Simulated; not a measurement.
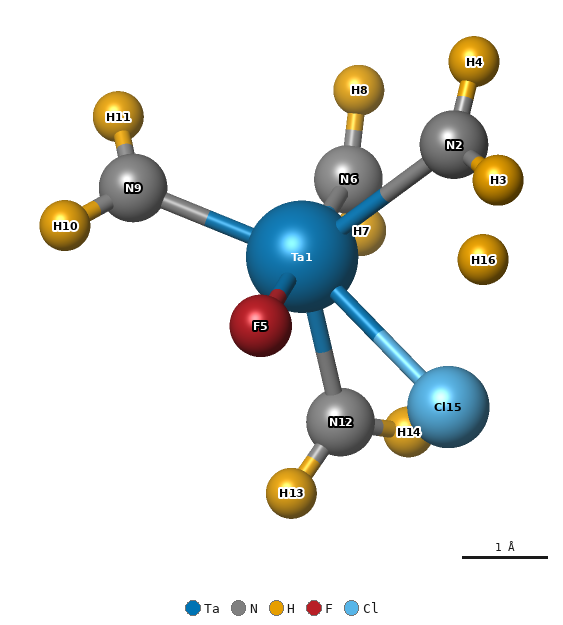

Fig. 1: The starting structure (ball-and-stick view, seen at a tilt; atoms are numbered from 1 in the order of the input). Sticks mark near contacts. Bond lengths as drawn: Cl–Ta 2.77 Å, F–Ta 1.93 Å, H–N 1.06 Å and N–Ta 2.16 to 2.51 Å.

Run report: TaN$_{4}$H$_{9}$ClF, geometry relaxation (part 1 of 2)

- system: TaN$_{4}$H$_{9}$ClF
- method: RKS PBE/def2-SVP

The input holds or restrains some coordinates. It belongs to a series of runs on one base structure; here: pulled along the bonds that form and break, towards end B. Figures and captions count atoms from 1; the log counts them from 0 in places.

**Input file**
```yaml
crystal:
  periodic: [false, false, false]
  atoms:
    - { symbol: Ta, position_ang: [0.0, 0.0, 0.0] }
    - { symbol: "N", position_ang: [2.51, 0.0, 0.0] }
    - { symbol: H, position_ang: [3.04, -0.5118, 0.762] }
    - { symbol: H, position_ang: [3.04, 0.5118, -0.762] }
    - { symbol: F, position_ang: [0.0, 0.0, 1.93] }
    - { symbol: "N", position_ang: [0.0, 0.0, -2.16] }
    - { symbol: H, position_ang: [-0.6116, -0.6845, -2.69] }
    - { symbol: H, position_ang: [0.6116, 0.6845, -2.69] }
    - { symbol: "N", position_ang: [-1.08, 1.8706, 0.0] }
    - { symbol: H, position_ang: [-1.6414, 2.1584, 0.8518] }
    - { symbol: H, position_ang: [-1.0486, 2.5007, -0.8518] }
    - { symbol: "N", position_ang: [-1.08, -1.8706, 0.0] }
    - { symbol: H, position_ang: [-1.8056, -2.0636, 0.7482] }
    - { symbol: H, position_ang: [-0.8844, -2.5955, -0.7482] }
    - { symbol: Cl, position_ang: [0.8734, -2.2249, 1.3999] }
    - { symbol: H, position_ang: [2.1754, -1.1755, 0.7396] }
basis:
  gaussian: { orbitals: def2-SVP }
hamiltonian:
  xc: pbe
relax:
  f_tol: 0.15
  max_steps: 25
  restrain:
    - { distance: [0, 14], at: 2.47, k: 30.0 }
    - { distance: [15, 1], at: 1.06, k: 30.0 }
    - { distance: [0, 1], at: 3.36, k: 30.0 }
    - { distance: [15, 14], at: 2.57, k: 30.0 }
```

Machine: 4 threads of Arm Neoverse V1, 24 GiB of memory available, shared host.

Run as:
```bash
dft run input.yaml --threads 4 --pin off --max-ram 5120MiB --backend cpu --events-out ev --progress --plain --runs-dir out
```

**Output**
```
The last accepted step is kept in [file] (removed where the run ends without a failure and the disk answers)
Engine: dft, aarch64-unknown-linux-gnu
Functional definition: PBE
  parameter kappa = 0.804
  parameter beta = 0.06672455060314922
  exchange = pbe_x(kappa = kappa, mu = beta*pi^2/3)
  correlation = pbe_c(beta = beta)
1857 factors; their error is unknown
mean field evaluation 1: about -22838.4482 eV, gradient 1.3e2 eV
mean field evaluation 2: about -22513.3445 eV, gradient 3.3e2 eV
mean field evaluation 4: about -22864.2662 eV, gradient 6.1e1 eV
mean field evaluation 8: about -22873.3889 eV, gradient 4.4e0 eV
mean field evaluation 16: about -22873.3441 eV, gradient 1.1e-1 eV
mean field -22873.34412307 eV, -840.5798924132 hartree, gradient 7.4e-5 eV, S^2 0.000000; 1 other end points of the search recorded, 0 dependent functions left out
the calculation of the forces begins
reference -22873.34419202 eV, -840.5798949472 hartree; 38, 38 occupied and 127, 127 virtual orbitals, 1857 factors
relax step   1: F+E_penalty+E_count = -22873.34412307 eV  Δ(F+E_penalty+E_count) = +0.000e0 eV  max|allowed force component| = 4.577e0 eV/Å  E_restraint = 23.16679861 eV  max|allowed force component, restraints' pulls added| = 2.326e1 eV/Å  Δτ_max = 0.0000 Å  (53 SCF iters, accepted)
  distance Ta 0 - Cl 14 = 2.7700 Å
  distance H 15 - N 1 = 1.4286 Å
  distance Ta 0 - N 1 = 2.5100 Å
  distance H 15 - Cl 14 = 1.7979 Å
these checks for a lower state are left out or cut short: starts, cluster_reference, orbital_swaps, neighbouring_geometries, increment
1857 factors; their error is unknown
mean field evaluation 32: about -22872.8740 eV, gradient 4.7e0 eV
mean field -22873.09659248 eV, -840.5707958318 hartree, gradient 2.6e-5 eV, S^2 0.000000; 0 other end points of the search recorded, 0 dependent functions left out
[... from here on the field's lines of each further geometry are left out, up to the last ...]
relax step   2: F+E_penalty+E_count = -22873.09659248 eV  Δ(F+E_penalty+E_count) = +2.475e-1 eV  max|allowed force component| = 4.146e0 eV/Å  E_restraint = 9.85307648 eV  max|allowed force component, restraints' pulls added| = 1.272e1 eV/Å  Δτ_max = 0.1949 Å  (46 SCF iters, accepted)
relax step   3: F+E_penalty+E_count = -22873.75403131 eV  Δ(F+E_penalty+E_count) = -6.574e-1 eV  max|allowed force component| = 4.471e0 eV/Å  E_restraint = 3.02312735 eV  max|allowed force component, restraints' pulls added| = 6.996e0 eV/Å  Δτ_max = 0.1946 Å  (46 SCF iters, accepted)
relax step   4: F+E_penalty+E_count = -22875.60123510 eV  Δ(F+E_penalty+E_count) = -1.847e0 eV  max|allowed force component| = 3.395e0 eV/Å  E_restraint = 0.64432867 eV  max|allowed force component, restraints' pulls added| = 3.640e0 eV/Å  Δτ_max = 0.1950 Å  (41 SCF iters, accepted)
relax step   5: F+E_penalty+E_count = -22877.18789961 eV  Δ(F+E_penalty+E_count) = -1.587e0 eV  max|allowed force component| = 2.952e0 eV/Å  E_restraint = 0.10763703 eV  max|allowed force component, restraints' pulls added| = 1.760e0 eV/Å  Δτ_max = 0.1974 Å  (45 SCF iters, accepted)
relax step   6: F+E_penalty+E_count = -22878.24442882 eV  Δ(F+E_penalty+E_count) = -1.057e0 eV  max|allowed force component| = 2.574e0 eV/Å  E_restraint = 0.03301085 eV  max|allowed force component, restraints' pulls added| = 1.853e0 eV/Å  Δτ_max = 0.1946 Å  (39 SCF iters, accepted)
relax step   7: F+E_penalty+E_count = -22878.91635290 eV  Δ(F+E_penalty+E_count) = -6.719e-1 eV  max|allowed force component| = 1.386e0 eV/Å  E_restraint = 0.03827207 eV  max|allowed force component, restraints' pulls added| = 1.566e0 eV/Å  Δτ_max = 0.1950 Å  (39 SCF iters, accepted)
relax step   8: F+E_penalty+E_count = -22879.20054322 eV  Δ(F+E_penalty+E_count) = -2.842e-1 eV  max|allowed force component| = 7.474e-1 eV/Å  E_restraint = 0.02163489 eV  max|allowed force component, restraints' pulls added| = 7.202e-1 eV/Å  Δτ_max = 0.1995 Å  (38 SCF iters, accepted)
relax step   9: F+E_penalty+E_count = -22879.35797984 eV  Δ(F+E_penalty+E_count) = -1.574e-1 eV  max|allowed force component| = 6.435e-1 eV/Å  E_restraint = 0.01589472 eV  max|allowed force component, restraints' pulls added| = 6.250e-1 eV/Å  Δτ_max = 0.2000 Å  (36 SCF iters, accepted)
relax step  10: F+E_penalty+E_count = -22879.51592228 eV  Δ(F+E_penalty+E_count) = -1.579e-1 eV  max|allowed force component| = 8.948e-1 eV/Å  E_restraint = 0.00723048 eV  max|allowed force component, restraints' pulls added| = 8.948e-1 eV/Å  Δτ_max = 0.1953 Å  (37 SCF iters, accepted)
relax step  11: F+E_penalty+E_count = -22879.64833244 eV  Δ(F+E_penalty+E_count) = -1.324e-1 eV  max|allowed force component| = 1.034e0 eV/Å  E_restraint = 0.00495780 eV  max|allowed force component, restraints' pulls added| = 1.034e0 eV/Å  Δτ_max = 0.1927 Å  (31 SCF iters, accepted)
relax step  12: F+E_penalty+E_count = -22879.79684467 eV  Δ(F+E_penalty+E_count) = -1.485e-1 eV  max|allowed force component| = 8.053e-1 eV/Å  E_restraint = 0.00438127 eV  max|allowed force component, restraints' pulls added| = 8.053e-1 eV/Å  Δτ_max = 0.1998 Å  (37 SCF iters, accepted)
relax step  13: F+E_penalty+E_count = -22879.93663938 eV  Δ(F+E_penalty+E_count) = -1.398e-1 eV  max|allowed force component| = 5.817e-1 eV/Å  E_restraint = 0.00486376 eV  max|allowed force component, restraints' pulls added| = 5.354e-1 eV/Å  Δτ_max = 0.2000 Å  (38 SCF iters, accepted)
relax step  14: F+E_penalty+E_count = -22880.00764651 eV  Δ(F+E_penalty+E_count) = -7.101e-2 eV  max|allowed force component| = 6.505e-1 eV/Å  E_restraint = 0.01158808 eV  max|allowed force component, restraints' pulls added| = 6.505e-1 eV/Å  Δτ_max = 0.2000 Å  (38 SCF iters, accepted)
relax step  15: F+E_penalty+E_count = -22880.02532726 eV  Δ(F+E_penalty+E_count) = -1.768e-2 eV  max|allowed force component| = 1.093e0 eV/Å  E_restraint = 0.00628131 eV  max|allowed force component, restraints' pulls added| = 1.093e0 eV/Å  Δτ_max = 0.1927 Å  (38 SCF iters, accepted)
relax step  16: F+E_penalty+E_count = -22880.06503350 eV  Δ(F+E_penalty+E_count) = -3.971e-2 eV  max|allowed force component| = 5.605e-1 eV/Å  E_restraint = 0.00685496 eV  max|allowed force component, restraints' pulls added| = 1.825e-1 eV/Å  Δτ_max = 0.1207 Å  (38 SCF iters, accepted)
the calculation of the forces begins
reference -22880.06759523 eV, -840.8269754580 hartree; 38, 38 occupied and 127, 127 virtual orbitals, 1857 factors
relax step  17: F+E_penalty+E_count = -22880.06752178 eV  Δ(F+E_penalty+E_count) = -2.488e-3 eV  max|allowed force component| = 5.428e-1 eV/Å  E_restraint = 0.00646969 eV  max|allowed force component, restraints' pulls added| = 9.337e-2 eV/Å  Δτ_max = 0.0975 Å  (31 SCF iters, accepted)
  distance Ta 0 - Cl 14 = 2.4675 Å
  distance H 15 - N 1 = 1.0451 Å
  distance Ta 0 - N 1 = 3.3460 Å
  distance H 15 - Cl 14 = 2.5726 Å
1857 factors; their error is unknown
mean field evaluation 160: about -22880.1663 eV, gradient 3.0e-1 eV
```

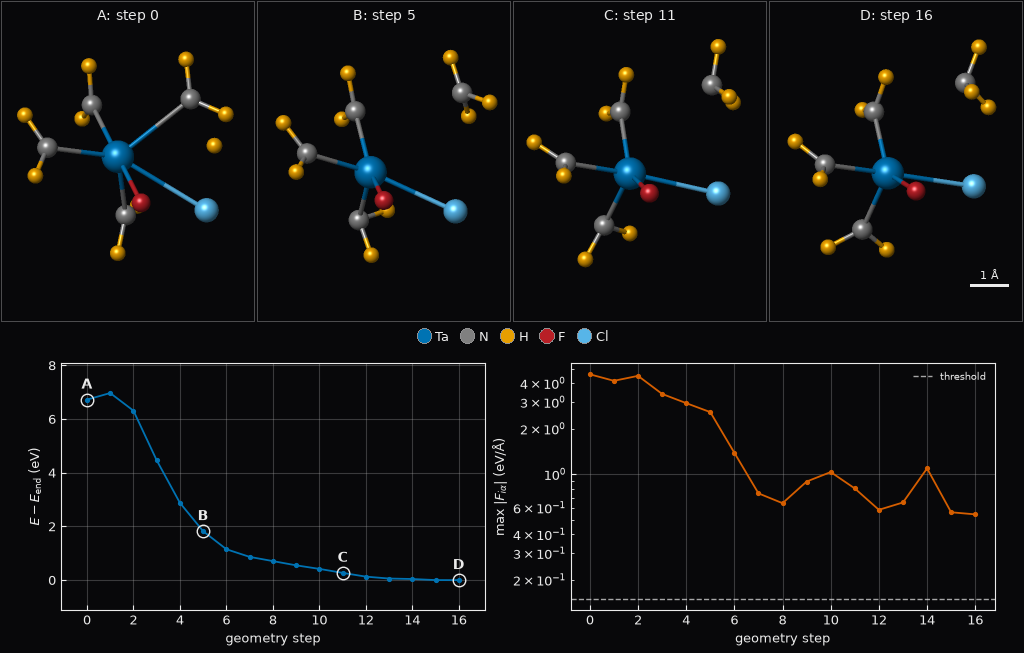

Fig. 2: Frames of the restrained relaxation (ball-and-stick view, seen at a tilt) above the curves, on which the letters mark them (the first geometry is step 0 here and step 1 in the log).

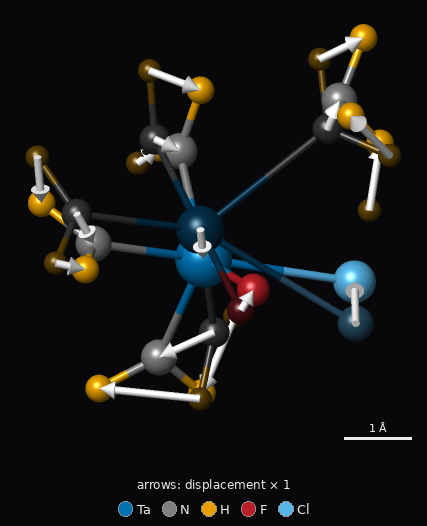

Fig. 3: Start (faint) and end (solid) with the displacements as white arrows, at true length (ball-and-stick view, seen at a tilt). The two geometries are laid on each other by the best rigid fit. The largest move after the best rigid fit is that of H13, 1.54 Å. Largest moves by element: H 1.54 Å, Cl 1.09 Å, N 0.92 Å, Ta 0.58 Å, F 0.36 Å. Distances before and after: Ta1–N2 2.510 → 3.346 Å, N2–H16 1.429 → 1.045 Å, Ta1–Cl15 2.770 → 2.467 Å, Ta1–N12 2.160 → 1.971 Å. New bonds form: N2–H16 (1.43 → 1.05 Å). Bonds break: Ta1–N2 (2.51 → 3.35 Å). Among the angles that change: F5–Ta1–N6 180.0° → 138.7°, N12–Ta1–Cl15 57.5° → 90.8°, F5–Ta1–N12 90.0° → 116.3°. After 16 geometry steps the energy has fallen by 6.723 eV. The largest force component goes from 4.6 to 0.54 eV/Å. (Atoms are counted from 1 in the order of the input.)

```
mean field -22880.06752178 eV, -840.8269727588 hartree, gradient 2.3e-5 eV, S^2 0.000000; 1 other end points of the search recorded, 0 dependent functions left out
the calculation of the forces begins
reference -22880.06759523 eV, -840.8269754580 hartree; 38, 38 occupied and 127, 127 virtual orbitals, 1857 factors
Total energy: -22880.06759523 eV, -840.8269754580 hartree
Atom 0 at    -0.303583    -0.486563     0.036657 Å, force     0.387082     0.026094     0.056076 eV/Å
Atom 1 at     2.955103     0.269555    -0.034361 Å, force    -0.425818    -0.542790     0.093998 eV/Å
Atom 2 at     3.142275     0.735106     0.863187 Å, force    -0.000763     0.009167     0.005378 eV/Å
Atom 3 at     3.784309     0.418892    -0.623071 Å, force     0.003283     0.002893    -0.006473 eV/Å
Atom 4 at     0.326592     0.037967     1.781710 Å, force     0.046689    -0.041457    -0.001058 eV/Å
Atom 5 at     0.196468    -0.234761    -1.865107 Å, force     0.069251     0.044145    -0.016351 eV/Å
Atom 6 at    -0.202107    -0.707292    -2.682224 Å, force    -0.025982    -0.036288     0.012510 eV/Å
Atom 7 at     1.068119     0.248076    -2.116514 Å, force    -0.012113     0.011618     0.026860 eV/Å
Atom 8 at    -1.220672     1.294955     0.127453 Å, force     0.035132    -0.032653    -0.093372 eV/Å
Atom 9 at    -1.367609     1.821386     0.996516 Å, force    -0.022055     0.012036     0.008613 eV/Å
Atom 10 at    -1.497913     1.859016    -0.682483 Å, force    -0.028429     0.016629     0.023378 eV/Å
Atom 11 at    -1.950811    -1.568393    -0.009789 Å, force     0.035500    -0.063526    -0.003416 eV/Å
Atom 12 at    -2.916087    -1.236057     0.052939 Å, force     0.004724     0.047316     0.015578 eV/Å
Atom 13 at    -1.898016    -2.585076     0.126707 Å, force    -0.000067     0.016567    -0.019773 eV/Å
Atom 14 at     1.059756    -2.515625     0.372148 Å, force    -0.127378     0.043619     0.001358 eV/Å
Atom 15 at     2.922976    -0.751585     0.185733 Å, force     0.060947     0.486632    -0.103305 eV/Å
Dipole moment:    -0.220944     0.516577    -0.547246 e Å
```

**Trajectory as extended XYZ (Å, eV, eV/Å), 14 of the 17 frames kept, from step=1 to step=17**
```
16
Properties=species:S:1:pos:R:3:forces:R:3 step=1 energy=-22873.34412
Ta    0.0000    0.0000    0.0000   -0.5992  -1.4897  -1.2817
N     2.5100    0.0000    0.0000   -2.6802  -0.0641   0.8372
H     3.0400   -0.5118    0.7620    1.6957   2.4217  -0.2046
H     3.0400    0.5118   -0.7620   -0.0820  -1.5875   0.9487
F     0.0000    0.0000    1.9300   -1.0667   2.0284  -0.1453
N     0.0000    0.0000   -2.1600    0.3800  -0.0124   1.9666
H    -0.6116   -0.6845   -2.6900    0.9944   1.2968   0.1545
H     0.6116    0.6845   -2.6900   -0.9550  -1.2509  -0.0144
N    -1.0800    1.8706    0.0000    1.1552  -1.8275   0.2196
H    -1.6414    2.1584    0.8518    0.8140   0.1057  -1.3024
H    -1.0486    2.5007   -0.8518   -0.5496  -0.7166   1.3756
N    -1.0800   -1.8706    0.0000   -1.6129   2.8931  -1.5277
H    -1.8056   -2.0636    0.7482    0.8338  -0.1195  -1.3122
H    -0.8844   -2.5955   -0.7482   -0.4346   0.7277   1.3832
Cl    0.8734   -2.2249    1.3999    4.5773  -0.6596   0.0515
H     2.1754   -1.1755    0.7396   -2.4701  -1.7454  -1.1486
16
Properties=species:S:1:pos:R:3:forces:R:3 step=2 energy=-22873.09659
Ta   -0.1722   -0.0872    0.0274    1.1013  -0.2754  -1.7540
N     2.6342   -0.0268    0.0217   -4.0171  -0.6877   1.3781
H     3.0960   -0.4919    0.7831    4.1456   2.5663   1.7029
H     3.0599    0.4966   -0.7609    0.4414  -1.5542   0.2868
F    -0.0183    0.0251    1.9359   -1.0783   2.1342  -0.0329
N     0.0018   -0.0025   -2.1360    0.2641  -0.0008   1.9878
H    -0.6009   -0.6700   -2.6873    0.8618   1.0169   0.1560
H     0.6016    0.6707   -2.6869   -0.8358  -1.1109   0.1990
N    -1.0694    1.8502    0.0030    0.4704  -1.5215   0.3387
H    -1.6317    2.1588    0.8388    0.6704   0.1329  -1.0673
H    -1.0536    2.4898   -0.8370   -0.4558  -0.7510   1.1718
N    -1.1126   -1.8467   -0.0221   -2.7021   1.8085  -1.5618
H    -1.8007   -2.0661    0.7367    0.5311  -0.3468  -0.9241
H    -0.8883   -2.5884   -0.7342   -0.4254   0.5736   1.0868
Cl    0.7702   -2.2520    1.4127    3.8410  -1.0920   0.2887
H     2.2826   -1.0599    0.6344   -2.8126  -0.8924  -3.2563
```

Time and hardware: the PBE/def2-SVP relaxation behind this (16 atoms in its input) took 56 s on 4 threads of Arm Neoverse V1. The machine was shared with other jobs. The program was a development build.
